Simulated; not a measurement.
# Run report: WH6ClOF, molecular dynamics (part 1 of 3)

WH6ClOF, computed with RKS PBE/def2-SVP.

It belongs to a series of runs on one base structure; here: dynamics from the highest image of the converged band. Figures and captions count atoms from 1; the log counts them from 0 in places.

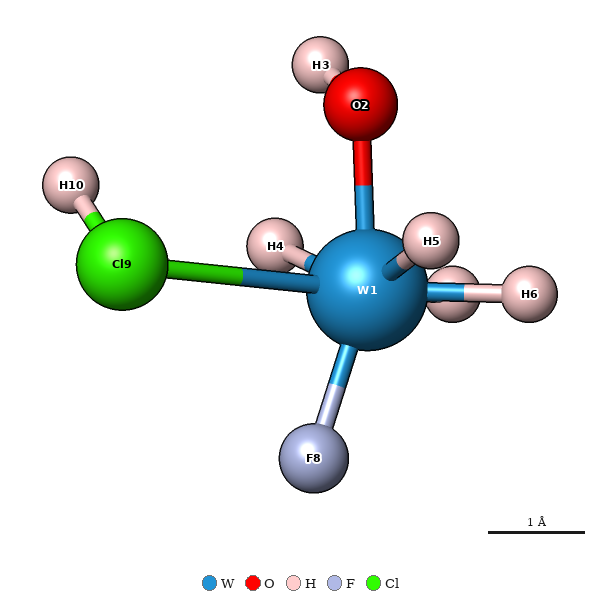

Fig. 1: The input geometry (ball-and-stick view, seen at a tilt; atoms are numbered from 1 in the order of the input). Sticks mark near contacts.

**Key numbers**

```tsv
quantity	value
outcome	finished
mean temperature over the second half	208 K
trajectory	200 steps, 100 fs
ensemble	nve
temperature in the input	300.0 K
time step	0.5 fs
potential energy (last step)	−19193.5774 eV
mean-field energy (last step)	−19193.5774 eV
largest force (length of the vector) (last step)	2.084 eV/Å
hardware	2 threads of Arm Neoverse V1, 24 GiB of memory available, shared host
wall time	8.3 min (CPU time 16 min)
peak memory	0.15 GiB
```

So short a trajectory is not equilibrated.

**The input**
```yaml
crystal:
  periodic: [false, false, false]
  atoms:
    - { symbol: W, position_ang: [-0.091004, 0.081144, 0.022892] }
    - { symbol: O, position_ang: [-0.552361, 0.070687, 1.902038] }
    - { symbol: H, position_ang: [-0.038335, -0.546678, 2.453935] }
    - { symbol: H, position_ang: [1.097851, -0.950712, 0.788677] }
    - { symbol: H, position_ang: [-1.304338, 1.302268, 0.262759] }
    - { symbol: H, position_ang: [-1.654482, -0.339808, -0.47208] }
    - { symbol: H, position_ang: [-0.445274, -1.560276, -0.179272] }
    - { symbol: F, position_ang: [0.80674, 0.558757, -1.53795] }
    - { symbol: Cl, position_ang: [1.713507, 2.282858, 0.873534] }
    - { symbol: H, position_ang: [2.245197, 1.61956, 1.856966] }
basis:
  gaussian: { orbitals: def2-SVP }
hamiltonian:
  xc: pbe
md:
  timestep: 0.5
  n_steps: 200
  ensemble: nve
  temperature: 300.0
  initial_velocities: maxwell_boltzmann
  seed: 9908
```

Launch command:
```bash
dft run input.yaml --threads 2 --pin off --max-ram 3072MiB --backend cpu --events-out ev --progress --plain --runs-dir out
```

**The program's output**
```
Engine: dft, aarch64-unknown-linux-gnu
Functional definition: PBE
  parameter kappa = 0.804
  parameter beta = 0.06672455060314922
  exchange = pbe_x(kappa = kappa, mu = beta*pi^2/3)
  correlation = pbe_c(beta = beta)
1141 factors; their error is unknown
mean field evaluation 1: about -19186.7155 eV, gradient 6.1e1 eV
mean field evaluation 2: about -19036.3890 eV, gradient 2.3e2 eV
mean field evaluation 4: about -19192.5193 eV, gradient 2.6e1 eV
mean field evaluation 8: about -19193.7911 eV, gradient 4.0e-1 eV
mean field evaluation 16: about -19193.7340 eV, gradient 1.3e-3 eV
mean field -19193.73403755 eV, -705.3567158997 hartree, gradient 1.9e-5 eV, S^2 0.000000; 0 other end points of the search recorded, 0 dependent functions left out
the calculation of the forces begins
reference -19193.73410670 eV, -705.3567184411 hartree; 27, 27 occupied and 81, 81 virtual orbitals, 1141 factors
md step     0: t =     0.00 fs  T =   300.0 K  F+E_penalty+E_count = -19193.73403755 eV  E_kin = 0.310224 eV  conserved = -19193.42381355 eV  (32 SCF iters)
these checks for a lower state are left out or cut short: starts, cluster_reference, orbital_swaps, neighbouring_geometries, increment
1141 factors; their error is unknown
mean field -19193.73028739 eV, -705.3565780839 hartree, gradient 1.1e-5 eV, S^2 0.000000; 0 other end points of the search recorded, 0 dependent functions left out
the calculation of the forces begins
reference -19193.73035659 eV, -705.3565806269 hartree; 27, 27 occupied and 81, 81 virtual orbitals, 1141 factors
md step     1: t =     0.50 fs  T =   296.4 K  F+E_penalty+E_count = -19193.73028739 eV  E_kin = 0.306549 eV  conserved = -19193.42373845 eV  (33 SCF iters)
[... from here on the SCF iterations and repeated set-up lines of each step are left out, up to the last step ...]
md step     2: t =     1.00 fs  T =   286.8 K  F+E_penalty+E_count = -19193.72010961 eV  E_kin = 0.296538 eV  conserved = -19193.42357156 eV  (34 SCF iters)
md step     3: t =     1.50 fs  T =   273.4 K  F+E_penalty+E_count = -19193.70608601 eV  E_kin = 0.282707 eV  conserved = -19193.42337919 eV  (34 SCF iters)
md step     4: t =     2.00 fs  T =   259.2 K  F+E_penalty+E_count = -19193.69123074 eV  E_kin = 0.268008 eV  conserved = -19193.42322245 eV  (33 SCF iters)
md step     5: t =     2.50 fs  T =   246.5 K  F+E_penalty+E_count = -19193.67801821 eV  E_kin = 0.254877 eV  conserved = -19193.42314138 eV  (33 SCF iters)
md step     6: t =     3.00 fs  T =   236.5 K  F+E_penalty+E_count = -19193.66773556 eV  E_kin = 0.244586 eV  conserved = -19193.42314959 eV  (33 SCF iters)
md step     7: t =     3.50 fs  T =   229.2 K  F+E_penalty+E_count = -19193.66026625 eV  E_kin = 0.237034 eV  conserved = -19193.42323225 eV  (33 SCF iters)
md step     8: t =     4.00 fs  T =   223.4 K  F+E_penalty+E_count = -19193.65433469 eV  E_kin = 0.230987 eV  conserved = -19193.42334758 eV  (33 SCF iters)
md step     9: t =     4.50 fs  T =   217.3 K  F+E_penalty+E_count = -19193.64817620 eV  E_kin = 0.224740 eV  conserved = -19193.42343649 eV  (33 SCF iters)
md step    10: t =     5.00 fs  T =   209.9 K  F+E_penalty+E_count = -19193.64046913 eV  E_kin = 0.217026 eV  conserved = -19193.42344330 eV  (33 SCF iters)
md step    11: t =     5.50 fs  T =   201.0 K  F+E_penalty+E_count = -19193.63117737 eV  E_kin = 0.207828 eV  conserved = -19193.42334947 eV  (33 SCF iters)
md step    12: t =     6.00 fs  T =   192.1 K  F+E_penalty+E_count = -19193.62179664 eV  E_kin = 0.198598 eV  conserved = -19193.42319913 eV  (33 SCF iters)
md step    13: t =     6.50 fs  T =   185.2 K  F+E_penalty+E_count = -19193.61464670 eV  E_kin = 0.191560 eV  conserved = -19193.42308704 eV  (33 SCF iters)
md step    14: t =     7.00 fs  T =   182.1 K  F+E_penalty+E_count = -19193.61142768 eV  E_kin = 0.188328 eV  conserved = -19193.42309926 eV  (33 SCF iters)
md step    15: t =     7.50 fs  T =   182.5 K  F+E_penalty+E_count = -19193.61193578 eV  E_kin = 0.188689 eV  conserved = -19193.42324673 eV  (33 SCF iters)
md step    16: t =     8.00 fs  T =   184.2 K  F+E_penalty+E_count = -19193.61390350 eV  E_kin = 0.190449 eV  conserved = -19193.42345409 eV  (33 SCF iters)
md step    17: t =     8.50 fs  T =   184.2 K  F+E_penalty+E_count = -19193.61412521 eV  E_kin = 0.190510 eV  conserved = -19193.42361476 eV  (33 SCF iters)
md step    18: t =     9.00 fs  T =   180.3 K  F+E_penalty+E_count = -19193.61007125 eV  E_kin = 0.186412 eV  conserved = -19193.42365953 eV  (33 SCF iters)
md step    19: t =     9.50 fs  T =   171.5 K  F+E_penalty+E_count = -19193.60097829 eV  E_kin = 0.177395 eV  conserved = -19193.42358348 eV  (33 SCF iters)
md step    20: t =    10.00 fs  T =   159.1 K  F+E_penalty+E_count = -19193.58796859 eV  E_kin = 0.164538 eV  conserved = -19193.42343079 eV  (33 SCF iters)
md step    21: t =    10.50 fs  T =   145.2 K  F+E_penalty+E_count = -19193.57339955 eV  E_kin = 0.150138 eV  conserved = -19193.42326146 eV  (33 SCF iters)
md step    22: t =    11.00 fs  T =   132.3 K  F+E_penalty+E_count = -19193.55992248 eV  E_kin = 0.136794 eV  conserved = -19193.42312834 eV  (34 SCF iters)
md step    23: t =    11.50 fs  T =   122.4 K  F+E_penalty+E_count = -19193.54963656 eV  E_kin = 0.126572 eV  conserved = -19193.42306506 eV  (33 SCF iters)
md step    24: t =    12.00 fs  T =   116.5 K  F+E_penalty+E_count = -19193.54354544 eV  E_kin = 0.120464 eV  conserved = -19193.42308152 eV  (33 SCF iters)
md step    25: t =    12.50 fs  T =   114.3 K  F+E_penalty+E_count = -19193.54139734 eV  E_kin = 0.118234 eV  conserved = -19193.42316317 eV  (35 SCF iters)
md step    26: t =    13.00 fs  T =   114.7 K  F+E_penalty+E_count = -19193.54192999 eV  E_kin = 0.118659 eV  conserved = -19193.42327122 eV  (34 SCF iters)
md step    27: t =    13.50 fs  T =   116.2 K  F+E_penalty+E_count = -19193.54349452 eV  E_kin = 0.120143 eV  conserved = -19193.42335133 eV  (34 SCF iters)
md step    28: t =    14.00 fs  T =   117.5 K  F+E_penalty+E_count = -19193.54490465 eV  E_kin = 0.121550 eV  conserved = -19193.42335510 eV  (35 SCF iters)
md step    29: t =    14.50 fs  T =   118.8 K  F+E_penalty+E_count = -19193.54616199 eV  E_kin = 0.122890 eV  conserved = -19193.42327184 eV  (34 SCF iters)
md step    30: t =    15.00 fs  T =   121.3 K  F+E_penalty+E_count = -19193.54857569 eV  E_kin = 0.125425 eV  conserved = -19193.42315108 eV  (34 SCF iters)
md step    31: t =    15.50 fs  T =   126.6 K  F+E_penalty+E_count = -19193.55397705 eV  E_kin = 0.130893 eV  conserved = -19193.42308452 eV  (34 SCF iters)
md step    32: t =    16.00 fs  T =   135.6 K  F+E_penalty+E_count = -19193.56333594 eV  E_kin = 0.140193 eV  conserved = -19193.42314338 eV  (34 SCF iters)
md step    33: t =    16.50 fs  T =   147.4 K  F+E_penalty+E_count = -19193.57570845 eV  E_kin = 0.152389 eV  conserved = -19193.42331935 eV  (34 SCF iters)
md step    34: t =    17.00 fs  T =   159.4 K  F+E_penalty+E_count = -19193.58837601 eV  E_kin = 0.164851 eV  conserved = -19193.42352488 eV  (34 SCF iters)
md step    35: t =    17.50 fs  T =   168.8 K  F+E_penalty+E_count = -19193.59815791 eV  E_kin = 0.174502 eV  conserved = -19193.42365631 eV  (33 SCF iters)
md step    36: t =    18.00 fs  T =   173.4 K  F+E_penalty+E_count = -19193.60298828 eV  E_kin = 0.179330 eV  conserved = -19193.42365836 eV  (34 SCF iters)
md step    37: t =    18.50 fs  T =   173.3 K  F+E_penalty+E_count = -19193.60279189 eV  E_kin = 0.179249 eV  conserved = -19193.42354287 eV  (34 SCF iters)
md step    38: t =    19.00 fs  T =   170.2 K  F+E_penalty+E_count = -19193.59933605 eV  E_kin = 0.175969 eV  conserved = -19193.42336699 eV  (34 SCF iters)
md step    39: t =    19.50 fs  T =   166.5 K  F+E_penalty+E_count = -19193.59536499 eV  E_kin = 0.172167 eV  conserved = -19193.42319810 eV  (33 SCF iters)
md step    40: t =    20.00 fs  T =   164.8 K  F+E_penalty+E_count = -19193.59353702 eV  E_kin = 0.170447 eV  conserved = -19193.42309031 eV  (33 SCF iters)
md step    41: t =    20.50 fs  T =   166.8 K  F+E_penalty+E_count = -19193.59555594 eV  E_kin = 0.172483 eV  conserved = -19193.42307271 eV  (34 SCF iters)
md step    42: t =    21.00 fs  T =   172.7 K  F+E_penalty+E_count = -19193.60169635 eV  E_kin = 0.178550 eV  conserved = -19193.42314617 eV  (35 SCF iters)
md step    43: t =    21.50 fs  T =   181.3 K  F+E_penalty+E_count = -19193.61079011 eV  E_kin = 0.187507 eV  conserved = -19193.42328278 eV  (34 SCF iters)
md step    44: t =    22.00 fs  T =   190.7 K  F+E_penalty+E_count = -19193.62067985 eV  E_kin = 0.197250 eV  conserved = -19193.42342963 eV  (33 SCF iters)
md step    45: t =    22.50 fs  T =   198.8 K  F+E_penalty+E_count = -19193.62906746 eV  E_kin = 0.205546 eV  conserved = -19193.42352153 eV  (33 SCF iters)
md step    46: t =    23.00 fs  T =   204.1 K  F+E_penalty+E_count = -19193.63453234 eV  E_kin = 0.211024 eV  conserved = -19193.42350839 eV  (33 SCF iters)
md step    47: t =    23.50 fs  T =   206.8 K  F+E_penalty+E_count = -19193.63727998 eV  E_kin = 0.213889 eV  conserved = -19193.42339101 eV  (34 SCF iters)
md step    48: t =    24.00 fs  T =   208.7 K  F+E_penalty+E_count = -19193.63909296 eV  E_kin = 0.215855 eV  conserved = -19193.42323815 eV  (34 SCF iters)
md step    49: t =    24.50 fs  T =   211.9 K  F+E_penalty+E_count = -19193.64226872 eV  E_kin = 0.219115 eV  conserved = -19193.42315421 eV  (34 SCF iters)
md step    50: t =    25.00 fs  T =   217.4 K  F+E_penalty+E_count = -19193.64805355 eV  E_kin = 0.224847 eV  conserved = -19193.42320619 eV  (34 SCF iters)
md step    51: t =    25.50 fs  T =   224.6 K  F+E_penalty+E_count = -19193.65565219 eV  E_kin = 0.232283 eV  conserved = -19193.42336948 eV  (34 SCF iters)
md step    52: t =    26.00 fs  T =   231.2 K  F+E_penalty+E_count = -19193.66259524 eV  E_kin = 0.239049 eV  conserved = -19193.42354585 eV  (34 SCF iters)
md step    53: t =    26.50 fs  T =   234.6 K  F+E_penalty+E_count = -19193.66619837 eV  E_kin = 0.242562 eV  conserved = -19193.42363683 eV  (34 SCF iters)
md step    54: t =    27.00 fs  T =   233.5 K  F+E_penalty+E_count = -19193.66505474 eV  E_kin = 0.241451 eV  conserved = -19193.42360327 eV  (34 SCF iters)
md step    55: t =    27.50 fs  T =   228.4 K  F+E_penalty+E_count = -19193.65966759 eV  E_kin = 0.236196 eV  conserved = -19193.42347155 eV  (34 SCF iters)
md step    56: t =    28.00 fs  T =   221.2 K  F+E_penalty+E_count = -19193.65207855 eV  E_kin = 0.228774 eV  conserved = -19193.42330454 eV  (34 SCF iters)
md step    57: t =    28.50 fs  T =   214.4 K  F+E_penalty+E_count = -19193.64490795 eV  E_kin = 0.221741 eV  conserved = -19193.42316711 eV  (34 SCF iters)
md step    58: t =    29.00 fs  T =   210.1 K  F+E_penalty+E_count = -19193.64033113 eV  E_kin = 0.217226 eV  conserved = -19193.42310501 eV  (33 SCF iters)
md step    59: t =    29.50 fs  T =   209.1 K  F+E_penalty+E_count = -19193.63933962 eV  E_kin = 0.216203 eV  conserved = -19193.42313697 eV  (34 SCF iters)
md step    60: t =    30.00 fs  T =   211.0 K  F+E_penalty+E_count = -19193.64144112 eV  E_kin = 0.218190 eV  conserved = -19193.42325123 eV  (33 SCF iters)
md step    61: t =    30.50 fs  T =   214.1 K  F+E_penalty+E_count = -19193.64484652 eV  E_kin = 0.221439 eV  conserved = -19193.42340800 eV  (33 SCF iters)
md step    62: t =    31.00 fs  T =   216.2 K  F+E_penalty+E_count = -19193.64711743 eV  E_kin = 0.223573 eV  conserved = -19193.42354489 eV  (33 SCF iters)
md step    63: t =    31.50 fs  T =   215.2 K  F+E_penalty+E_count = -19193.64615495 eV  E_kin = 0.222559 eV  conserved = -19193.42359587 eV  (32 SCF iters)
md step    64: t =    32.00 fs  T =   210.5 K  F+E_penalty+E_count = -19193.64121606 eV  E_kin = 0.217692 eV  conserved = -19193.42352407 eV  (32 SCF iters)
md step    65: t =    32.50 fs  T =   203.2 K  F+E_penalty+E_count = -19193.63344455 eV  E_kin = 0.210089 eV  conserved = -19193.42335576 eV  (32 SCF iters)
md step    66: t =    33.00 fs  T =   195.6 K  F+E_penalty+E_count = -19193.62542736 eV  E_kin = 0.202244 eV  conserved = -19193.42318306 eV  (33 SCF iters)
md step    67: t =    33.50 fs  T =   190.2 K  F+E_penalty+E_count = -19193.61978287 eV  E_kin = 0.196671 eV  conserved = -19193.42311169 eV  (33 SCF iters)
md step    68: t =    34.00 fs  T =   188.0 K  F+E_penalty+E_count = -19193.61757664 eV  E_kin = 0.194393 eV  conserved = -19193.42318372 eV  (32 SCF iters)
md step    69: t =    34.50 fs  T =   187.9 K  F+E_penalty+E_count = -19193.61769892 eV  E_kin = 0.194355 eV  conserved = -19193.42334402 eV  (32 SCF iters)
md step    70: t =    35.00 fs  T =   187.8 K  F+E_penalty+E_count = -19193.61768527 eV  E_kin = 0.194201 eV  conserved = -19193.42348449 eV  (32 SCF iters)
md step    71: t =    35.50 fs  T =   185.5 K  F+E_penalty+E_count = -19193.61533576 eV  E_kin = 0.191813 eV  conserved = -19193.42352307 eV  (33 SCF iters)
md step    72: t =    36.00 fs  T =   180.4 K  F+E_penalty+E_count = -19193.60998652 eV  E_kin = 0.186541 eV  conserved = -19193.42344587 eV  (32 SCF iters)
md step    73: t =    36.50 fs  T =   173.6 K  F+E_penalty+E_count = -19193.60276538 eV  E_kin = 0.179468 eV  conserved = -19193.42329759 eV  (32 SCF iters)
md step    74: t =    37.00 fs  T =   167.1 K  F+E_penalty+E_count = -19193.59593736 eV  E_kin = 0.172792 eV  conserved = -19193.42314571 eV  (32 SCF iters)
md step    75: t =    37.50 fs  T =   163.3 K  F+E_penalty+E_count = -19193.59186304 eV  E_kin = 0.168814 eV  conserved = -19193.42304867 eV  (32 SCF iters)
md step    76: t =    38.00 fs  T =   163.4 K  F+E_penalty+E_count = -19193.59206123 eV  E_kin = 0.169020 eV  conserved = -19193.42304128 eV  (33 SCF iters)
md step    77: t =    38.50 fs  T =   167.8 K  F+E_penalty+E_count = -19193.59664661 eV  E_kin = 0.173518 eV  conserved = -19193.42312840 eV  (33 SCF iters)
md step    78: t =    39.00 fs  T =   175.0 K  F+E_penalty+E_count = -19193.60424641 eV  E_kin = 0.180961 eV  conserved = -19193.42328550 eV  (34 SCF iters)
md step    79: t =    39.50 fs  T =   182.7 K  F+E_penalty+E_count = -19193.61240227 eV  E_kin = 0.188941 eV  conserved = -19193.42346078 eV  (33 SCF iters)
md step    80: t =    40.00 fs  T =   188.4 K  F+E_penalty+E_count = -19193.61840161 eV  E_kin = 0.194815 eV  conserved = -19193.42358637 eV  (33 SCF iters)
md step    81: t =    40.50 fs  T =   190.3 K  F+E_penalty+E_count = -19193.62034709 eV  E_kin = 0.196745 eV  conserved = -19193.42360179 eV  (34 SCF iters)
md step    82: t =    41.00 fs  T =   188.2 K  F+E_penalty+E_count = -19193.61806957 eV  E_kin = 0.194579 eV  conserved = -19193.42349072 eV  (33 SCF iters)
md step    83: t =    41.50 fs  T =   183.8 K  F+E_penalty+E_count = -19193.61333566 eV  E_kin = 0.190029 eV  conserved = -19193.42330673 eV  (33 SCF iters)
md step    84: t =    42.00 fs  T =   179.7 K  F+E_penalty+E_count = -19193.60899491 eV  E_kin = 0.185839 eV  conserved = -19193.42315562 eV  (33 SCF iters)
md step    85: t =    42.50 fs  T =   178.2 K  F+E_penalty+E_count = -19193.60737285 eV  E_kin = 0.184245 eV  conserved = -19193.42312796 eV  (33 SCF iters)
```
